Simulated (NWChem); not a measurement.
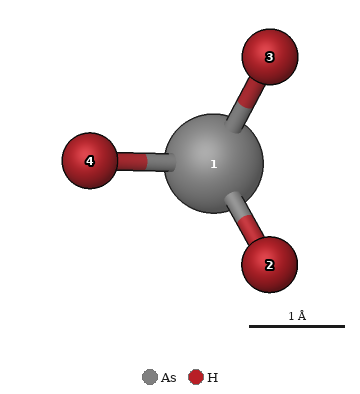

*The structure (ball-and-stick view, seen at a tilt; atoms are numbered from 1 in the order of the input).*

# Run report: AsH3, single-point calculation

The run: single-point calculation of AsH3. Method and program: B97-D/def2-SVP, RKS, dispersion own D2 (NWChem 7.3.0).

Input file
```
start ash3
memory total 2200 mb
charge 0

geometry units angstrom noautosym nocenter noautoz
   As    0.067590   -4.414090    1.061990
   H    -1.357160   -4.190200    1.547240
   H     0.181820   -2.978750    0.569850
   H    -0.415150   -4.897800   -0.297640
end

basis "ao basis" spherical bse
   As library def2-SVP
   H library def2-SVP
end

dft
   xc becke97-d
   grid fine
   convergence energy 1e-08
   maxiter 100
   mulliken
   print low
end

task dft energy
```

Hardware: 1 thread of Intel Xeon @ 2.50GHz (Skylake/Cascade Lake), 16 GiB of memory available, shared host.

Launch command:
```bash
nwchem ash3.nw > ash3.out
```

What the program printed
```
Northwest Computational Chemistry Package (NWChem) 7.3.0
             --------------------------------------------------------

           Job information
           ---------------

    nwchem branch   = 7.3.0
    use scalapack   = T
    input           = ash3.nw
    prefix          = ash3.
    data base       = ./ash3.db
    status          = startup
    nproc           =        1

           Memory information
           ------------------

    heap     =     72089600 doubles =      550.0 Mbytes
    stack    =     72089597 doubles =      550.0 Mbytes
    global   =    144179200 doubles =     1100.0 Mbytes (distinct from heap & stack)
    total    =    288358397 doubles =     2200.0 Mbytes
    verify   = yes
    hardfail = no

           Directory information
           ---------------------

  0 permanent = .
  0 scratch   = .

                                NWChem Input Module
                                -------------------

 Scaling coordinates for geometry "geometry" by  1.889725989
 (inverse scale =  0.529177249)

                             Geometry "geometry" -> ""
                             -------------------------

 Output coordinates in angstroms (scale by  1.889725989 to convert to a.u.)

  No.       Tag          Charge          X              Y              Z
 ---- ---------------- ---------- -------------- -------------- --------------
    1 As                  33.0000     0.06759000    -4.41409000     1.06199000
    2 H                    1.0000    -1.35716000    -4.19020000     1.54724000
    3 H                    1.0000     0.18182000    -2.97875000     0.56985000
    4 H                    1.0000    -0.41515000    -4.89780000    -0.29764000

      Atomic Mass
      -----------

      As                74.921600
      H                  1.007825

 Effective nuclear repulsion energy (a.u.)      35.1532544136

            Nuclear Dipole moment (a.u.)
            ----------------------------
        X                 Y               Z
 ---------------- ---------------- ----------------
     1.2093868382  -298.0697305074    69.6649753361

            XYZ format geometry
            -------------------
     4
 geometry
 As                    0.06759000    -4.41409000     1.06199000
 H                    -1.35716000    -4.19020000     1.54724000
 H                     0.18182000    -2.97875000     0.56985000
 H                    -0.41515000    -4.89780000    -0.29764000

 ==============================================================================
                                internuclear distances
 ------------------------------------------------------------------------------
       center one      |      center two      | atomic units |  angstroms
 ------------------------------------------------------------------------------
    2 H                |   1 As               |     2.87556  |     1.52168
    3 H                |   1 As               |     2.87552  |     1.52166
    4 H                |   1 As               |     2.87562  |     1.52171
 ------------------------------------------------------------------------------
                         number of included internuclear distances:          3
 ==============================================================================

 ==============================================================================
                                 internuclear angles
 ------------------------------------------------------------------------------
        center 1       |       center 2       |       center 3       |  degrees
 ------------------------------------------------------------------------------
    2 H                |   1 As               |   3 H                |    91.98
    2 H                |   1 As               |   4 H                |    91.99
    3 H                |   1 As               |   4 H                |    91.99
 ------------------------------------------------------------------------------
                            number of included internuclear angles:          3
 ==============================================================================

                      Basis "ao basis" -> "" (spherical)
                      -----
  [basis functions not shown]

 Summary of "ao basis" -> "" (spherical)
 ------------------------------------------------------------------------------
       Tag                 Description            Shells   Functions and Types
 ---------------- ------------------------------  ------  ---------------------
 As                         def2-SVP                12       32   5s4p3d
 H                          def2-SVP                 3        5   2s1p

                                 NWChem DFT Module
                                 -----------------

  Caching 1-el integrals
   Time after variat. SCF:      0.6

     ---------------------------------------------
      Total Density - Mulliken Population Analysis
     ---------------------------------------------

    Atom       Charge   Shell Charges
 -----------   ------   -------------------------------------------------------
    1 As  33    33.06   2.00  2.00  2.00  1.28  0.50  6.00  5.98  1.49  1.76  8.17  1.78  0.11
    2 H    1     0.98   0.64  0.33  0.01
    3 H    1     0.98   0.64  0.33  0.01
    4 H    1     0.98   0.64  0.33  0.01
   Time prior to 1st pass:      0.6

           Memory utilization after 1st SCF pass:
           Heap Space remaining (MW):       37.14            37143432
          Stack Space remaining (MW):       72.09            72089188

   convergence    iter        energy       DeltaE   RMS-Dens  Diis-err    time
 ---------------- ----- ----------------- --------- --------- ---------  ------
 d= 0,ls=0.0,diis     1  -2238.5040915603 -2.27D+03  1.28D-02  1.26D-01     1.5
 d= 0,ls=0.0,diis     2  -2238.5175630125 -1.35D-02  5.12D-03  2.03D-02     2.3
 d= 0,ls=0.0,diis     3  -2238.5201522418 -2.59D-03  9.55D-04  7.05D-03     3.1
 d= 0,ls=0.0,diis     4  -2238.5206576860 -5.05D-04  2.33D-04  1.31D-04     3.8
 d= 0,ls=0.0,diis     5  -2238.5206742524 -1.66D-05  8.13D-05  6.82D-06     4.5
 d= 0,ls=0.0,diis     6  -2238.5206752078 -9.55D-07  2.25D-05  6.10D-07     5.2
 d= 0,ls=0.0,diis     7  -2238.5206753264 -1.19D-07  5.44D-07  2.66D-10     5.9
 d= 0,ls=0.0,diis     8  -2238.5206753265 -8.05D-11  2.98D-08  8.29D-13     6.6

         Total DFT energy =    -2238.520675326506
      One electron energy =    -3187.442279710590
           Coulomb energy =      999.147411656149
    Exchange-Corr. energy =      -85.377465995394
 Nuclear repulsion energy =       35.153254413558

    Dispersion correction =       -0.001595690228

 Numeric. integr. density =       36.000000755912

     Total iterative time =      6.0s

     ---------------------------------------------
      Total Density - Mulliken Population Analysis
     ---------------------------------------------

    Atom       Charge   Shell Charges
 -----------   ------   -------------------------------------------------------
    1 As  33    32.88   2.00  2.00  1.99  1.43  0.35  6.00  5.98  1.62  1.44  8.18  1.74  0.15
    2 H    1     1.04   0.72  0.31  0.01
    3 H    1     1.04   0.72  0.31  0.01
    4 H    1     1.04   0.72  0.31  0.01

     -------------------------------------------
      Total Density - Lowdin Population Analysis
     -------------------------------------------

    Atom       Charge   Shell Charges
 -----------   ------   -------------------------------------------------------
    1 As  33    32.87   2.00  2.00  1.95  1.03  0.54  5.99  5.81  1.65  1.78  7.86  2.00  0.28
    2 H    1     1.04   0.62  0.38  0.04
    3 H    1     1.04   0.62  0.38  0.04
    4 H    1     1.04   0.62  0.38  0.04

 Task  times  cpu:        6.6s     wall:        6.6s
 Total times  cpu:        6.6s     wall:        6.6s
```

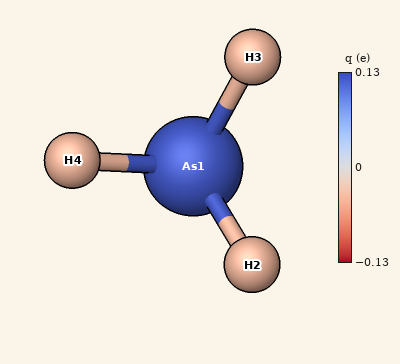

*Mulliken charges, as the colour of each atom (ball-and-stick view, seen on its broad side; atoms are numbered from 1 in the order of the input).*

By element: As +0.12 and H −0.04 e.

Key numbers

- outcome: converged
- total energy: −2238.520675 hartree
- dispersion energy: −0.001596 hartree
- wall time: 7.2 s
- peak memory: 0.11 GiB
